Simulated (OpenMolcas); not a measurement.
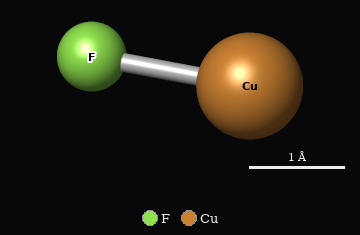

Figure 1. The starting structure (ball-and-stick view, seen at a tilt). Sticks mark near contacts. Bond lengths as drawn: Cu–F 1.76 Å.

## Geometry relaxation, with input and output: CuF (part 1 of 4)

System: CuF, SMILES [F][Cu].
Method: CASSCF/ANO-RCC-VDZ, DKH2 (OpenMolcas 26.06).

The geometry comes from this level: PBE0-D4/def2-TZVP.

The program's output
```
--- Start Module: gateway ---

                                              &GATEWAY

                       available to each process: 1.9 GB of memory, 1 thread

++    Symmetry information:
      ---------------------

                    Character Table for C1

                             E
                    a        1  x, y, xy, Rz, z, xz, Ry, yz, Rx, I
--

++    Basis set information:
      ----------------------

      Basis set label: F.ANO-RCC...3S2P.

      Electronic valence basis set:
      ------------------
      Associated Effective Charge   9.000000 au
      Associated Actual Charge      9.000000 au
      Nuclear Model: Point charge

      Shell  nPrim  nBasis  Cartesian Spherical Contaminant
         s      14       3        X
         p       9       2        X

      Basis set label: CU.ANO-RCC...5S4P2D.

      Electronic valence basis set:
      ------------------
      Associated Effective Charge  29.000000 au
      Associated Actual Charge     29.000000 au
      Nuclear Model: Point charge

      Shell  nPrim  nBasis  Cartesian Spherical Contaminant
         s      21       5        X
         p      15       4        X
         d      10       2                 X
--

++    Molecular structure info:
      -------------------------

                    ************************************************
                    **** Cartesian Coordinates / bohr, angstrom ****
                    ************************************************

     Center  Label                x              y              z                     x              y              z
        1      F1               1.419203      -0.508223       0.712578              0.751010      -0.268940       0.377080
        2      CU2             -1.419203       0.508223      -0.712578             -0.751010       0.268940      -0.377080
--

            Nuclear Potential Energy             78.26594492 au

--- Stop Module: gateway /rc=_RC_ALL_IS_WELL_ ---
--- Module gateway spent 2 seconds ---

>>> COPY step2.RasOrb step8.RasOrb

>>> EXPORT MOLCAS_MAXITER = 40

--- Start Module: seward ---

                                              &SEWARD

                       available to each process: 1.9 GB of memory, 1 thread

               SEWARD will generate:
                  Multipole Moment integrals up to order  2
                  Kinetic Energy integrals
                  Nuclear Attraction integrals (point charge)
                  One-Electron Hamiltonian integrals
                  Velocity integrals
                  Relativistic Douglas-Kroll-Hess integrals:
                    - Parametrization         : EXP
                    - DKH order of Hamiltonian: 2
                    - DKH order of Properties : 0
                         - multipole moment operators
                         - electric potential operators
                         - contact operators
                  Orbital angular momentum around ( -0.7610   0.2725  -0.3821 )
                  Velocity quadrupole around ( -0.7610   0.2725  -0.3821 )
                  Atomic mean-field integrals
                  RI decomposed two-electron repulsion integrals stored Cholesky style
                   - acCD auxiliary basis
                   - CD Threshold:   1.00E-04

                   Integrals are discarded if absolute value <: 1.00E-14
                   Integral cutoff threshold is set to       <: 1.00E-16

            Nuclear Potential Energy             78.26594492 au

      Basis set specifications :
      Symmetry species         a
      Basis functions           36

--- Stop Module: seward /rc=_RC_ALL_IS_WELL_ ---
--- Module seward spent 1 second ---

--- Start Module: rasscf ---

                                              &RASSCF

                       available to each process: 1.9 GB of memory, 1 thread

      Header of the ONEINT file:
      --------------------------

      OrdInt status: non-squared

      Cartesian coordinates in angstrom:
      -----------------------------------------------------
      No.  Label        X            Y            Z
      -----------------------------------------------------
       1   F1         0.75101000  -0.26894000   0.37708000
       2   CU2       -0.75101000   0.26894000  -0.37708000
      -----------------------------------------------------
      Nuclear repulsion energy =   78.26594492

++    Wave function specifications:
      -----------------------------

      Number of closed shell electrons          34
      Number of electrons in active shells       4
      Max number of holes in RAS1 space          0
      Max nr of electrons in RAS3 space          0
      Number of inactive orbitals               17
      Number of active orbitals                  4
      Number of secondary orbitals              15
      Spin quantum number                      0.0
      State symmetry                             1
--

++    Orbital specifications:
      -----------------------

      Symmetry species                           1
                                                 a
      Frozen orbitals                            0
      Inactive orbitals                         17
      Active orbitals                            4
      RAS1 orbitals                              0
      RAS2 orbitals                              4
      RAS3 orbitals                              0
      Secondary orbitals                        15
      Deleted orbitals                           0
      Number of basis functions                 36
--

++    CI expansion specifications:
      ----------------------------

      Number of CSFs                            20
      Number of spin combinations               21
      Number of determinants                    36
      Number of root(s) required                 2
      Root chosen for geometry opt.              2
      CI roots used                              1     2
      weights                                0.500 0.500
      highest root included in the CI            2
      max. size of the explicit Hamiltonian     20
--

++    Optimization specifications:
      ----------------------------

      RASSCF algorithm: LK RI/DF
      Maximum number of macro iterations       200
      Maximum number of SX iterations          100
      Threshold for RASSCF energy            1.000E-08
      Threshold for max MO rotation          1.000E-01
      Threshold for max BLB element          1.000E-04
      Level shift parameter                  5.000E-01
      Make Quasi-Newton update
--

      The MO-coefficients are taken from the file:
      step8.RasOrb
      Title: RASSCF average (pseudo-natural) orbitals

      Total molecular charge    0.00

      ************************************************************************************************************************
      *                                            Wave function control section                                             *
      ************************************************************************************************************************

                                         RASSCF iterations: Energy and convergence statistics
                                         ----------------------------------------------------

          iter iter root      energy       change     param      element    value   shift minimum  type update hh:mm:ss
 Nr of preliminary CI iterations:   1
      Total energies have been shifted. Add                -1000.00 au
        1   1    3    0  -752.67010666    0.00E+00   1.01E-05   13  29 1 -3.89E-05   0.23   0.00    SX    NO    0:00:00
        2   1    3    0  -752.67010666   -9.09E-10  -1.06E-05   10  34 1 -2.26E-05   0.23   0.00    SX    NO    0:00:00
        3   1    3    0  -752.67010666   -1.30E-11   9.51E-06   13  29 1 -2.77E-05   0.23   0.00    SX    NO    0:00:00
        4   1    3    0  -752.67010666   -1.36E-10  -9.94E-06   13  29 1  2.47E-05   0.23   0.00    SX    NO    0:00:00
      Convergence after  4 iterations
        5   1    3    0  -752.67010666   -4.50E-11  -9.94E-06   13  29 1 -2.58E-05   0.23   0.00    SX    NO    0:00:00

      ************************************************************************************************************************
                                                      Wave function printout:
                       occupation of active orbitals, and spin coupling of open shells (u,d: Spin up or down)
      ************************************************************************************************************************

      Note: transformation to natural orbitals
      has been made, which may change the order of the CSFs.

      printout of CI-coefficients larger than  0.05 for root  1
      energy=   -1752.697387
      conf/sym  1111     Coeff  Weight
             1  2200  -0.88586 0.78475
             2  2ud0   0.45328 0.20546
             5  u20d  -0.06558 0.00430

      printout of CI-coefficients larger than  0.05 for root  2
      energy=   -1752.642826
      conf/sym  1111     Coeff  Weight
             1  2200   0.45236 0.20463
             2  2ud0   0.88632 0.78556
             5  u20d   0.05140 0.00264

      Natural orbitals and occupation numbers for root  1
      sym 1:   1.988992   1.964301   0.036001   0.010706

      Natural orbitals and occupation numbers for root  2
      sym 1:   1.989342   1.589159   0.410872   0.010627

      ************************************************************************************************************************
      *                                                    Final results                                                     *
      ************************************************************************************************************************

++    Final optimization conditions:
      ------------------------------

      Average CI energy                           -1752.67010666
      RASSCF energy for state  2                  -1752.64282590
      Super-CI energy                                -0.00000000
      RASSCF energy change                           -0.00000000
      Max change in MO coefficients               6.513E-06
      Max non-diagonal density matrix element    -9.935E-06
      Maximum BLB matrix element                 -2.578E-05
      (orbital pair  13,  29 in symmetry   1)
      Norm of electronic gradient            1.840E-01
--

      Final state energy(ies):
      ------------------------

::    RASSCF root number  1 Total energy:  -1752.69738742
::    RASSCF root number  2 Total energy:  -1752.64282590
      Von Neumann Entropy (Root   1) =  0.17816

      Mulliken population analysis for root number:  1
      -----------------------------------------------

++    Molecular charges:
      ------------------

      Mulliken charges per centre
      ---------------------------

                F1      CU2
      Total    9.7547 28.2453

      N-E     -0.7547  0.7547

      Total electronic charge=   38.000000

      Total            charge=   -0.000000
--

      Expectation values of various properties for root number:  1
      -----------------------------------------------------------

++    Molecular properties:
      ---------------------

      Charge (e):
                      =   -0.0000
      Dipole Moment (debye):
      Origin of the operator (angstrom)=   -0.4027    0.1442   -0.2022
                   X= -5.5559E+00               Y=  1.9896E+00               Z= -2.7896E+00           Total=  6.5275E+00
      Quadrupole Moment (debye*angstrom):
      Origin of the operator (angstrom)=   -0.4027    0.1442   -0.2022
                  XX= -2.0140E+01              XY=  1.1403E+00              XZ= -1.5480E+00              YY= -1.7300E+01
                  YZ=  6.0026E-01              ZZ= -1.7815E+01
      In traceless form (debye*angstrom)
                  XX= -2.5829E+00              XY=  1.7105E+00              XZ= -2.3219E+00              YY=  1.6776E+00
                  YZ=  9.0038E-01              ZZ=  9.0536E-01
--

      LoProp population analysis for root number:  1
      -----------------------------------------------

++    LoProp analysis:
      ----------------

++    Static properties:
      ------------------

      LoProp Charges per center

                   F1       CU2
      Nuclear      9.0000  29.0000
      Electronic  -9.8020 -28.1980

      Total       -0.8020   0.8020
--

      Natural Bond Order analysis for root number:  1

++    Natural Bond Order analysis
      ---------------------------
      Based on LoProp computed density
      -------------------------------------------------------------------------------------
      Atom A       Atom B       Bond Order
      -------------------------------------------------------------------------------------
      NBO located      1.000 non-bonded electrons on atom F1
      NBO located      1.015 non-bonded electrons on atom F1
      NBO located      1.010 non-bonded electrons on atom CU2
      NBO located      0.995 non-bonded electrons on atom CU2
      NBO located      1.005 non-bonded electrons on atom CU2
      NBO located      0.997 non-bonded electrons on atom CU2
      NBO located      0.999 non-bonded electrons on atom CU2
      NBO located      0.999 non-bonded electrons on atom CU2
      NBO located      1.000 non-bonded electrons on atom CU2
      NBO located      1.000 non-bonded electrons on atom CU2
      NBO located      1.000 non-bonded electrons on atom CU2
      NBO located      1.000 non-bonded electrons on atom CU2
      NBO located      1.000 non-bonded electrons on atom CU2
      The remaining    6.098 electrons are to be considered as diffuse
--

--

      Von Neumann Entropy (Root   2) =  0.78047

      Mulliken population analysis for root number:  2
      -----------------------------------------------

++    Molecular charges:
      ------------------

      Mulliken charges per centre
      ---------------------------

                F1      CU2
      Total    9.7772 28.2228

      N-E     -0.7772  0.7772

      Total electronic charge=   38.000000

      Total            charge=   -0.000000
--

      Expectation values of various properties for root number:  2
      -----------------------------------------------------------

++    Molecular properties:
      ---------------------

      Charge (e):
                      =   -0.0000
      Dipole Moment (debye):
      Origin of the operator (angstrom)=   -0.4027    0.1442   -0.2022
                   X= -3.3806E+00               Y=  1.2106E+00               Z= -1.6974E+00           Total=  3.9719E+00
      Quadrupole Moment (debye*angstrom):
      Origin of the operator (angstrom)=   -0.4027    0.1442   -0.2022
                  XX= -2.5208E+01              XY=  2.8237E+00              XZ= -4.0090E+00              YY= -1.8397E+01
                  YZ=  1.3905E+00              ZZ= -1.9256E+01
      In traceless form (debye*angstrom)
                  XX= -6.3814E+00              XY=  4.2355E+00              XZ= -6.0135E+00              YY=  3.8345E+00
                  YZ=  2.0858E+00              ZZ=  2.5469E+00
--

      LoProp population analysis for root number:  2
      -----------------------------------------------

++    LoProp analysis:
      ----------------

++    Static properties:
      ------------------

      LoProp Charges per center

                   F1       CU2
      Nuclear      9.0000  29.0000
      Electronic  -9.9084 -28.0916

      Total       -0.9084   0.9084
--

      Natural Bond Order analysis for root number:  2

++    Natural Bond Order analysis
      ---------------------------
      Based on LoProp computed density
      -------------------------------------------------------------------------------------
      Atom A       Atom B       Bond Order
      -------------------------------------------------------------------------------------
      NBO located      0.900 non-bonded electrons on atom F1
      NBO located      1.000 non-bonded electrons on atom F1
      NBO located      1.015 non-bonded electrons on atom F1
      NBO located      1.010 non-bonded electrons on atom F1
      NBO located      0.977 non-bonded electrons on atom CU2
      NBO located      1.015 non-bonded electrons on atom CU2
      NBO located      0.994 non-bonded electrons on atom CU2
      NBO located      0.997 non-bonded electrons on atom CU2
      NBO located      0.999 non-bonded electrons on atom CU2
      NBO located      0.999 non-bonded electrons on atom CU2
      NBO located      1.000 non-bonded electrons on atom CU2
      NBO located      1.000 non-bonded electrons on atom CU2
      NBO located      1.000 non-bonded electrons on atom CU2
      NBO located      1.000 non-bonded electrons on atom CU2
      NBO located      1.000 non-bonded electrons on atom CU2
      The remaining    4.134 electrons are to be considered as diffuse
--

--

      Average orbitals are written to the RASORB file
      Natural orbitals for root   1 are written to the RASORB.1 file
      Natural orbitals for root   2 are written to the RASORB.2 file
      Spin density orbitals for root   1 are written to the SPDORB.1 file
      Spin density orbitals for root   2 are written to the SPDORB.2 file
```

Run time: the OpenMolcas run behind this (2 atoms in its input) took 18 s of wall time on one thread of Intel Xeon Platinum 8375C (Ice Lake). Command: `pymolcas step8.input > step8.log`. The host was shared, so the time is rough.
